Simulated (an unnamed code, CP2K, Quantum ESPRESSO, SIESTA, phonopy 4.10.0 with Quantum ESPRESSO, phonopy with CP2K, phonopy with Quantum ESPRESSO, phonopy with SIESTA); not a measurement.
# ZrSeS (P3m1): modes at Γ in several programs, part 2 of 3

Wanted: relaxed cell and Γ modes of ZrSeS (P3m1), from more than one program.

unnamed code; DFT LDA, scalar-relativistic, plane waves, PAW (first level; the others are named where they enter).

So far. Step 2 (A probe with smearing): A gap of 0.62 eV opens on this mesh, so the crystal is taken as an insulator. Step 5 (Tight relaxation): Little changed from the start: no atom moved by 0.005 Å and no cell edge by 0.1 %.

**6. Linear response in the unnamed code**

Linear response needs no supercell and no finite shift, so it serves as the reference. The response to a field is asked too, for the Born charges and infrared strengths.

The input, input.yaml:

```yaml
crystal:
  lattice:
    - [3.6573243547, 0.0, 0.0]
    - [-1.8286621774, 3.1673358011, 0.0]
    - [0.0, 0.0, 30.0]
  atoms:
    - { symbol: Zr, position: [0.0, 0.0, 0.3348934901] }
    - { symbol: S, position: [0.3333333333, 0.6666666667, 0.3809683633] }
    - { symbol: Se, position: [0.6666666667, 0.3333333333, 0.2808048133] }
  periodic: [true, true, false]
kpoints:
  mp_grid: { grid: [9, 9, 1] }
hamiltonian:
  xc: lda
scf:
  occupations: { method: fixed }
output:
  eigenvalues: true
phonons:
  method: dfpt
  dielectric: true
```

Run with:

```bash
dft run input.yaml --threads 2 --pin off --max-ram 5120MiB --backend cpu --events-out ev --progress --plain --runs-dir out
```

Numbers of over 12 decimals in the logs are rounded to 6 here.

What it wrote:

```text
Warning: phonons.dielectric: true without phonons.rigid_motions: the static dielectric tensor ε⁰ will be withheld (ε∞, Z* and the rows of modes are given); for a crystal or a slab, whose only rigid motions are the translations, set phonons.rigid_motions: translations
[...]
Crystal: 3 atoms, lattice volume = 347.519 Å³
Basis set: ecut = 420 eV, 6725 PW (Γ), exchange–correlation on 50×50×432 points (8 copies of the dense FFT grid, shifted against one another)
Bands: 21, of which v1, the nominal top of the filled ones, is band 17 counted from 1 (16 counted from 0)
Symmetry: 6 space group operations
k-points: 25 of 81 (irreducible under 2 space group operations, time reversal used)
[...]
SCF iter   1: F=—  HF=-10334.507555 eV  |F-HF|=—  |Δ(HF+E_count)|=         —  Δρ=2.90e-3  dr2=7.78e-2  ethr=1.77e-3  ⟨swp⟩=7.0  Hψ=2851  notcnv=0  defer=44
[...]
SCF iter  11: F=-10334.497197 eV  HF=-10334.497197 eV  |F-HF|=1.82e-11  |Δ(HF+E_count)|=  4.89e-10  Δρ=5.41e-8  dr2=2.29e-11  ethr=1.00e-12  ⟨swp⟩=19.4  Hψ=4683  notcnv=0
SCF 1 converged in 11 iterations: F = -10334.497197 eV  dr2 = 2.29e-11
[...]
NSCF: frozen V_eff on 2 k-points
DFPT response loops at Γ: preconditioner auto → none (the input reference at scf.mixing.eps_inf says where Resta's filter doesn't serve); β = 0.50; Broyden in place of MSR1
── the response to a field inside a basis, on 12×12×1 k-points: an SCF that follows is theirs, and a resumed run solves both again ──
Bands: 18, of which v1, the nominal top of the filled ones, is band 17 counted from 1 (16 counted from 0)
k-points: 42
[...]
Eigensolver: Dense (42 Hₖ)
SCF iter   1: F=—  HF=-10334.494477 eV  |F-HF|=—  |Δ(HF+E_count)|=         —  Δρ=7.73e-5  dr2=3.45e-5  ethr=1.00e-1
[...]
SCF iter   6: F=-10334.494471 eV  HF=-10334.494471 eV  |F-HF|=3.78e-10  |Δ(HF+E_count)|=   2.14e-8  Δρ=1.30e-6  dr2=2.15e-9  ethr=3.09e-10
SCF 1 converged in 6 iterations: F = -10334.494471 eV  dr2 = 2.15e-9
[...]
SCF converged after 11 iterations
Free energy (F): -10334.497197 eV
[...]
Internal energy: -10334.497197 eV  (E = F + TS)
E sigma→0 (E₀):  -10334.497197 eV
Fermi energy:    -5.910578 eV
[...]
--- Band table (eV; the first three rows and the last of 25) ---
  k-point 0: bands = [... 13 lower, -8.9110, -7.2459, -5.9106, -5.9106, -4.7680, -4.7680, -3.9696, -1.1025]
  k-point 1: bands = [... 13 lower, -8.8437, -7.0389, -6.7581, -6.3282, -4.6869, -4.2838, -3.7246, -1.7104]
  k-point 2: bands = [... 13 lower, -8.7196, -8.2828, -6.8161, -6.7273, -4.9393, -3.6434, -3.3485, -1.9512]
  k-point 24: bands = [... 13 lower, -8.8620, -8.5172, -8.0678, -7.1930, -4.3249, -3.7634, -2.7858, -1.7939]
--- Phonons (Γ-DFPT): 6 representative perturbations + reference, on 25 of 81 k-points (Σ response iterations 27) ---
  k mesh reduced under 2 symmetry operations, with k and −k counted as one. Each operation leaves every solved perturbation unchanged. A smaller set is not considered because the run solves the response to a homogeneous field
  ASR residual: 7.462e-5 → 0.000e0 eV/Å²; symmetrization residual: 1.666e-5 eV/Å²
  ASR residual per site (eV/Å²): 7.46e-5 2.62e-5 3.40e-5
  Γ frequencies (cm⁻¹): 0.00 0.00 0.00 118.36 118.36 228.83 228.83 231.05 323.78
  ε∞ (high-frequency dielectric tensor):
        3.919882    -0.000000    -0.000000
       -0.000000     3.919882    -0.000000
       -0.000000    -0.000000     1.166084
  α∞ (the layer's polarisability for a field applied outside it; Å, Gaussian; ε∞ is over the cell's 30.000 Å):
        6.970705    -0.000000    -0.000000
       -0.000000     6.970705    -0.000000
       -0.000000    -0.000000     0.396496
  ε⁰ (static dielectric tensor): not given — the deck does not say what the cell's rigid motions are, and on a molecule in a box or a wire the rigid rotations would enter the sum over the modes at Γ. For a crystal or a slab, whose only rigid motions are the translations, set phonons.rigid_motions: translations.
  Born effective charges Z* (e; rows j = field, columns β = displacement):
    site 0:
         7.41930   -0.00000   -0.00000
        -0.00000    7.41930   -0.00000
        -0.00000   -0.00000    0.33987
    site 1:
        -3.81330    0.00000    0.00000
         0.00000   -3.81330    0.00000
         0.00000    0.00000   -0.19918
    site 2:
        -3.60601    0.00000    0.00000
         0.00000   -3.60601    0.00000
         0.00000    0.00000   -0.14069
  Z* charge neutrality: 2.792e-3 e pre-enforcement
  solved inside a basis spanned on kpoints, on 12×12×1 k-points transformed towards the longest dipole: ε∞ is read to err by 1.4e-2, Z* by 5.5e-2 e (field_mesh: kpoints solves on kpoints); Z* is corrected for what the basis lacks
  optical modes at Γ without the LO–TO term, one row a degenerate level:
      ω (cm⁻¹)  modes    IR ((D/Å)²/amu)
        118.36      2            34.2661
        228.83      2            22.1028
        231.05      1             0.0047
        323.78      1             0.0589
```

Wall time 3 min (2 threads of Arm Neoverse V1, shared host); peak memory 1.4 GiB.

Numbers from this step:

| Item | Value |
| --- | --- |
| sum-rule residual before enforcement | 7.46e-5 eV/Å² |
| miss of the charge sum rule | 0.002792 e |
| estimated error of the dielectric tensor | 0.01437 |
| estimated error of the Born charges | 0.05485 e |
| highest optical zone-centre mode (no LO-TO term) | 323.8 cm⁻¹ |
| lowest optical zone-centre mode | 118.4 cm⁻¹ |
| mean high-frequency dielectric constant | 3.002 |
| largest Born charge in size (third of the trace) | 5.059 e |

No LO-TO term; unit eigenvectors of the mass-weighted matrix. Modes at Γ, with each element's share of the kinetic energy:

| mode | frequency (cm⁻¹) | Zr % | S % | Se % |
| --- | --- | --- | --- | --- |
| 1 | 0.0 | 45 | 16 | 39 |
| 2 | 0.0 | 45 | 16 | 39 |
| 3 | 0.0 | 45 | 16 | 39 |
| 4 | 118.4 | 48 | 0 | 52 |
| 5 | 118.4 | 48 | 0 | 52 |
| 6 | 228.8 | 7 | 84 | 9 |
| 7 | 228.8 | 7 | 84 | 9 |
| 8 | 231.0 | 22 | 18 | 60 |
| 9 | 323.8 | 33 | 66 | 1 |

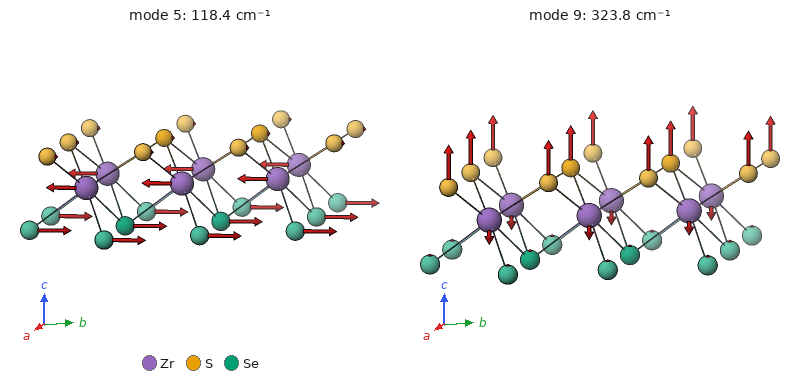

Displacement patterns of modes 5 and 9 at Γ; arrows are exaggerated. 1×2×1 cells are drawn. Some periodic images of atoms are drawn too.

Transverse modes. Infrared lines, with heights relative to the strongest:

| position (cm⁻¹) | label | IR intensity ((D/Å)²/amu), degenerate modes summed, relative |
| --- | --- | --- |
| 118 | E | 100 |
| 229 | E | 65 |
| 231 | A1 | 0.0 |
| 324 | A1 | 0.2 |

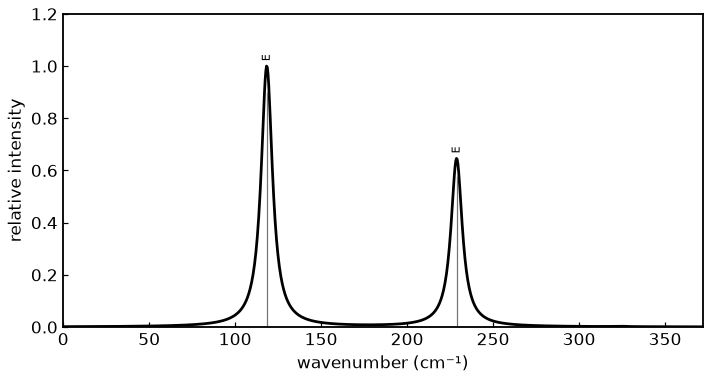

The infrared spectrum, broadened with Lorentzians of width 8 cm⁻¹; bars mark the lines.

The lowest optical mode at Γ lies at 118 cm⁻¹.

**7. The level's own cell, Quantum ESPRESSO LDA**

A level has its own equilibrium cell, which is sought here; levels that aren't relaxed below take the first one's cell. Plane waves with JTH PAW potentials: the basis doesn't move with the atoms and converges with the cutoff.

This step: DFT LDA, scalar-relativistic, plane waves, JTH PAW pseudopotentials (Quantum ESPRESSO 7.5).

The input, relax.py:

```python
import os
import numpy as np
from ase.io import read, write
from ase.calculators.espresso import Espresso, EspressoProfile
from ase.constraints import FixSymmetry
from ase.optimize import BFGS
from ase.filters import FrechetCellFilter

def calculator(label):
    return Espresso(profile=EspressoProfile(command='mpirun -n 2 pw.x -nk 2', pseudo_dir=os.path.abspath('pseudo')), directory=label,
                    pseudopotentials={'Zr': 'Zr.upf', 'S': 'S.upf', 'Se': 'Se.upf'}, kpts=(9, 9, 1),
                    input_data=dict(ecutwfc=40.0, ecutrho=200.0, occupations='smearing', smearing='gaussian', degauss=0.002, conv_thr=1e-10,
                                    mixing_beta=0.7, electron_maxstep=200, tprnfor=True, tstress=True))

atoms = read('POSCAR')
atoms.set_constraint(FixSymmetry(atoms, symprec=1e-3))
atoms.calc = calculator('relax')
opt = BFGS(FrechetCellFilter(atoms, mask=[1, 1, 0, 0, 0, 1]), trajectory='relax.traj')
if not opt.run(fmax=0.002, steps=80):
    raise RuntimeError('relaxation not converged')
print('cell', atoms.cell.cellpar().round(4), 'volume per atom', round(atoms.get_volume() / len(atoms), 4))
```

The input, POSCAR:

```
Zr S  Se
 1.0000000000000000
     3.6573243547212995    0.0000000000000000   -0.0000000000000000
    -1.8286621773606497    3.1673358010681749   -0.0000000000000000
    -0.0000000000000000   -0.0000000000000000   30.0000000000000000
 Zr  S   Se 
   1   1   1
Direct
 -0.0000000000000000 -0.0000000000000000  0.3348934901196732
  0.3333333333333333  0.6666666666666666  0.3809683632982592
  0.6666666666666665  0.3333333333333333  0.2808048132820675
```

Run with:

```bash
python relax.py
```

What it wrote:

```text
[clock times left out]
Step          Energy          fmax
BFGS:    0    -7432.857313        0.017017
BFGS:    1    -7432.857317        0.013931
BFGS:    2    -7432.857285        0.006804
BFGS:    3    -7432.857285        0.006917
BFGS:    4    -7432.857281        0.003186
BFGS:    5    -7432.857282        0.001385
cell [  3.6547   3.6547  30.      90.      90.     120.    ] volume per atom 115.6743
```

Little changed from the start: no atom moved by 0.005 Å and no cell edge by 0.1 %.

Worked out from the results:

```
area per atom : 3.856 Å²
```

The free energy rises by 0.0 meV an atom, and the optimiser's largest gradient, the cell's included, ends at 0.001 eV/Å.

**8. Displaced cells, Quantum ESPRESSO LDA (own cell)**

At the zone centre all cells move alike, so single atoms of the unit cell are moved, by 0.02 Å along the few directions that symmetry leaves unlike. In this tall cell the chosen directions point almost along c, so the in-plane shifts are only some thousandths of an Å and the in-plane and shear modes carry more noise.

The input, forces.py:

```python
import os
import numpy as np
from ase.io import read, write
from ase.calculators.espresso import Espresso, EspressoProfile
from glob import glob

def calculator(label):
    return Espresso(profile=EspressoProfile(command='mpirun -n 2 pw.x -nk 2', pseudo_dir=os.path.abspath('pseudo')), directory=label,
                    pseudopotentials={'Zr': 'Zr.upf', 'S': 'S.upf', 'Se': 'Se.upf'}, kpts=(9, 9, 1),
                    input_data=dict(ecutwfc=40.0, ecutrho=200.0, occupations='smearing', smearing='gaussian', degauss=0.002, conv_thr=1e-10,
                                    mixing_beta=0.7, electron_maxstep=200, tprnfor=True, tstress=False))

forces = []
for name in sorted(glob('POSCAR-*')):
    atoms = read(name, format='vasp')
    atoms.calc = calculator(name.replace('POSCAR', 'disp'))
    forces.append(atoms.get_forces())
    print(name, 'energy', round(atoms.get_potential_energy(), 6), 'eV  largest force', round(float(abs(forces[-1]).max()), 5), 'eV/A', flush=True)
np.save('forces.npy', np.array(forces))
```

The input, POSCAR:

```
Zr S  Se
 1.0000000000000000
     3.6547111753497359    0.0000000000000000    0.0000000000000000
    -1.8273555876748679    3.1650727213477552    0.0000000000000000
     0.0000000000000000    0.0000000000000000   30.0000000000000000
 Zr  S   Se 
   1   1   1
Direct
  0.0000000000000000  0.0000000000000000  0.3348910000000000
  0.3333333333333333  0.6666666666666666  0.3809970000000000
  0.6666666666666666  0.3333333333333333  0.2807787000000000
```

The input, displace.py:

```python
import phonopy
from phonopy.interface.calculator import read_crystal_structure, write_supercells_with_displacements

cell, info = read_crystal_structure('POSCAR', interface_mode='vasp')
ph = phonopy.Phonopy(cell, supercell_matrix=[1, 1, 1], primitive_matrix='P')
ph.generate_displacements(distance=0.02)
write_supercells_with_displacements('vasp', ph.supercell, ph.supercells_with_displacements)
ph.save('phonopy_disp.yaml')
print(len(ph.supercells_with_displacements), 'displaced supercells of', len(ph.supercell), 'atoms')
```

Run with:

```bash
python displace.py
python forces.py
```

What it wrote:

```text
POSCAR-001 energy -7432.854209 eV  largest force 0.30821 eV/A
POSCAR-002 energy -7432.854213 eV  largest force 0.30861 eV/A
POSCAR-003 energy -7432.855456 eV  largest force 0.1832 eV/A
POSCAR-004 energy -7432.855392 eV  largest force 0.18793 eV/A
POSCAR-005 energy -7432.855327 eV  largest force 0.19472 eV/A
POSCAR-006 energy -7432.855415 eV  largest force 0.18834 eV/A
```

The largest force components lie between 0.18 and 0.31 eV/Å.

**9. Force constants by phonopy, Quantum ESPRESSO LDA (own cell)**

Forces over shifts give the constants, symmetry fills in the rest, and the drift of the forces is removed so that the acoustic modes vanish at Γ.

The input, phonons.py:

```python
import numpy as np
import phonopy

ph = phonopy.load('phonopy_disp.yaml', produce_fc=False, is_nac=False)
f = np.load('forces.npy')
ph.forces = f - f.mean(axis=1, keepdims=True)
ph.produce_force_constants()
ph.symmetrize_force_constants()
ph.run_qpoints([[0, 0, 0]])
print('THz', np.round(ph.qpoints.frequencies[0], 3))
ph.set_irreps([0, 0, 0], degeneracy_tolerance=0.05)
ph.show_irreps()
```

Run with:

```bash
python phonons.py
```

What it wrote:

```text
THz [-0.     0.     0.     3.574  3.574  6.879  6.879  6.95   9.717]

-------------------------------
  Irreducible representations
-------------------------------
q-point: [0. 0. 0.]
Point group: 3m
Point group at q-point: 3m

Original rotation matrices:

     1         2         3         4         5         6
 --------  --------  --------  --------  --------  --------
  1  0  0   0 -1  0  -1  1  0   0 -1  0  -1  1  0   1  0  0
  0  1  0   1 -1  0  -1  0  0  -1  0  0   0  1  0   1 -1  0
  0  0  1   0  0  1   0  0  1   0  0  1   0  0  1   0  0  1

Transformation matrix:

 1.000  0.000  0.000
 0.000  1.000  0.000
 0.000  0.000  1.000

Rotation matrices after transformation matrix:

     E        C3        C3        sgv       sgv       sgv
 --------  --------  --------  --------  --------  --------
  1  0  0   0 -1  0  -1  1  0   0 -1  0  -1  1  0   1  0  0
  0  1  0   1 -1  0  -1  0  0  -1  0  0   0  1  0   1 -1  0
  0  0  1   0  0  1   0  0  1   0  0  1   0  0  1   0  0  1

Character table:

  1 (  -0.000): Not found. Try adjusting tolerance value in IRREPS.
    ( 3,   0.0) ( 0,   0.0) ( 0,   0.0) ( 1,   0.0) ( 1,   0.0) ( 1,   0.0)

  4 (   3.574): E
    ( 2,   0.0) ( 1, 180.0) ( 1, 180.0) ( 0,   0.0) ( 0,   0.0) ( 0,   0.0)

  6 (   6.879): E
    ( 2,   0.0) ( 1, 180.0) ( 1, 180.0) ( 0,   0.0) ( 0,   0.0) ( 0,   0.0)

  8 (   6.950): A1
    ( 1,   0.0) ( 1,   0.0) ( 1,   0.0) ( 1,   0.0) ( 1,   0.0) ( 1,   0.0)

  9 (   9.717): A1
    ( 1,   0.0) ( 1,   0.0) ( 1,   0.0) ( 1,   0.0) ( 1,   0.0) ( 1,   0.0)
```

Numbers from this step:

* highest optical zone-centre mode (no LO-TO term): 324.1 cm⁻¹
* lowest optical zone-centre mode: 119.2 cm⁻¹

No LO-TO term; unit eigenvectors of the mass-weighted matrix. The modes at Γ (shares of kinetic energy by element, %):

| mode | frequency (cm⁻¹) | Zr % | S % | Se % |
| --- | --- | --- | --- | --- |
| 1 | 0.0 | 45 | 16 | 39 |
| 2 | 0.0 | 45 | 16 | 39 |
| 3 | 0.0 | 45 | 16 | 39 |
| 4 | 119.2 | 48 | 0 | 52 |
| 5 | 119.2 | 48 | 0 | 52 |
| 6 | 229.5 | 7 | 84 | 9 |
| 7 | 229.5 | 7 | 84 | 9 |
| 8 | 231.8 | 22 | 18 | 60 |
| 9 | 324.1 | 33 | 66 | 1 |

The highest optical mode goes from 323.8 cm⁻¹ in the first level to 324.1 cm⁻¹, in a cell 0.1 % smaller.

**10. The two compared: unnamed-code LDA and Quantum ESPRESSO LDA JTH PAW 40 (own cell)**

Modes are matched by rank at each shared wavevector, so modes of unlike symmetry can be paired where their order differs.

Numbers from this step:

| Property | Result |
| --- | --- |
| root-mean-square difference | 0.71 cm⁻¹ |
| largest difference | 0.87 cm⁻¹ |

Mode numbers are those of the first run; the acoustic modes at Γ are left out. Frequencies side by side, by row:

| q (reciprocal lattice) | mode | unnamed-code LDA (cm⁻¹) | Quantum ESPRESSO LDA JTH PAW 40 (own cell) (cm⁻¹) |
| --- | --- | --- | --- |
| 0 0 0 | 4 | 118.4 | 119.2 |
| 0 0 0 | 5 | 118.4 | 119.2 |
| 0 0 0 | 6 | 228.8 | 229.5 |
| 0 0 0 | 7 | 228.8 | 229.5 |
| 0 0 0 | 8 | 231.1 | 231.8 |
| 0 0 0 | 9 | 323.8 | 324.1 |

The largest difference on the solved modes is 0.87 cm⁻¹, 0.27 % of the first level's highest frequency.

**11. The level's own cell, SIESTA LDA DZP**

A level has its own equilibrium cell, which is sought here; levels that aren't relaxed below take the first one's cell. Strictly confined atomic orbitals (DZP) keep the basis small; forces then carry an error of the basis and a ripple from the real-space grid.

This step: DFT LDA, numerical atomic orbitals (DZP), PseudoDojo norm-conserving pseudopotentials converted to PSML (SIESTA 5.4.2).

The input, relax.py:

```python
import os
import numpy as np
from ase.io import read, write
from ase.units import Rydberg
from ase.calculators.siesta import Siesta
from ase.calculators.siesta.parameters import Species
from ase.constraints import FixSymmetry
from ase.optimize import BFGS
from ase.filters import FrechetCellFilter

def calculator(label):
    return Siesta(label='siesta', directory=label, command='mpirun -n 2 siesta < PREFIX.fdf > PREFIX.out', xc='PW92', basis_set='DZP',
                  energy_shift=0.002 * Rydberg, mesh_cutoff=400 * Rydberg, spin='non-polarized', pseudo_path=os.path.abspath('pseudo'), symlink_pseudos=True,
                  species=[Species(symbol=e, basis_set='DZP', pseudopotential=e + '.psml') for e in ['Zr', 'S', 'Se']],
                  fdf_arguments={'kgrid.MonkhorstPack': ['9 0 0 0.0', '0 9 0 0.0', '0 0 1 0.0'], 'SCF.DM.Tolerance': 1e-6, 'MaxSCFIterations': 200, 'SCF.MustConverge': True,
                                 'ElectronicTemperature': '0.01 eV', 'SCF.Mixer.Weight': 0.2, 'SCF.Mixer.History': 8, 'Diag.ParallelOverK': True})

atoms = read('POSCAR')
atoms.set_constraint(FixSymmetry(atoms, symprec=1e-3))
atoms.calc = calculator('relax')
opt = BFGS(FrechetCellFilter(atoms, mask=[1, 1, 0, 0, 0, 1]), trajectory='relax.traj')
if not opt.run(fmax=0.002, steps=80):
    raise RuntimeError('relaxation not converged')
print('cell', atoms.cell.cellpar().round(4), 'volume per atom', round(atoms.get_volume() / len(atoms), 4))
```

The input, POSCAR:

```
Zr S  Se
 1.0000000000000000
     3.6573243547212995    0.0000000000000000   -0.0000000000000000
    -1.8286621773606497    3.1673358010681749   -0.0000000000000000
    -0.0000000000000000   -0.0000000000000000   30.0000000000000000
 Zr  S   Se 
   1   1   1
Direct
 -0.0000000000000000 -0.0000000000000000  0.3348934901196732
  0.3333333333333333  0.6666666666666666  0.3809683632982592
  0.6666666666666665  0.3333333333333333  0.2808048132820675
```

Run with:

```bash
python relax.py
```

What it wrote:

```text
[clock times left out]
Step          Energy          fmax
BFGS:    0    -4980.654222        0.481495
BFGS:    1    -4980.661279        0.348120
BFGS:    2    -4980.669297        0.037065
[...]
BFGS:    9    -4980.669382        0.002638
BFGS:   10    -4980.669382        0.000749
cell [  3.6774   3.6774  30.      90.      90.     120.    ] volume per atom 117.1148
```

Step by step:

| step | energy less that of the first step (eV) | largest force (eV/Å) | volume (Å³) |
| --- | --- | --- | --- |
| 1 | 0.0000 | 0.4815 | 347.52 |
| 2 | -0.0071 | 0.3481 | 348.63 |
| 3 | -0.0151 | 0.0371 | 351.57 |
| 4 | -0.0151 | 0.0229 | 351.71 |
| 5 | -0.0151 | 0.0116 | 351.74 |
| 6 | -0.0151 | 0.0033 | 351.71 |
| 7 | -0.0151 | 0.0060 | 351.64 |
| 8 | -0.0152 | 0.0077 | 351.54 |
| 9 | -0.0152 | 0.0065 | 351.42 |
| 10 | -0.0152 | 0.0026 | 351.36 |
| 11 | -0.0152 | 0.0007 | 351.34 |

| cell as run | before | after | change |
| --- | --- | --- | --- |
| a (Å) | 3.657 | 3.677 | +0.5 % |
| b (Å) | 3.657 | 3.677 | +0.5 % |

The atoms that moved most (Å, along periodic axes as changes of fractional coordinates times the final cell, across vacuum about the mean position):

| atom | dx | dy | dz | length |
| --- | --- | --- | --- | --- |
| Se3 | 0.000 | 0.000 | -0.027 | 0.027 |
| S2 | 0.000 | 0.000 | 0.016 | 0.016 |
| Zr1 | 0.000 | 0.000 | 0.011 | 0.011 |

The relaxed structure:

```xyz
3
Lattice="3.6774 0.0000 0.0000 -1.8387 3.1847 0.0000 0.0000 0.0000 30.0000" Properties=species:S:1:pos:R:3
Zr    0.0000    0.0000   10.0581
S     0.0000    2.1231   11.4449
Se    1.8387    1.0616    8.3966
```

Worked out from the results:

- area per atom: 3.904 Å²

The free energy falls by 5.1 meV an atom, and the optimiser's largest gradient, the cell's included, ends at 7.5e-4 eV/Å.

(Part 2 of 3 ends here.)

[Host names and launcher messages were left out of these logs when they were recorded.]

[Logs are printed without paths, hosts, clocks, repeated set-up lines and the standing remarks that a program may print on its own settings, such as how far it seeks lower states.]

[Hosts, paths, dates, database ids (printed as entryN), source tags and the programs' standing remarks are cut or masked in the printed files.]
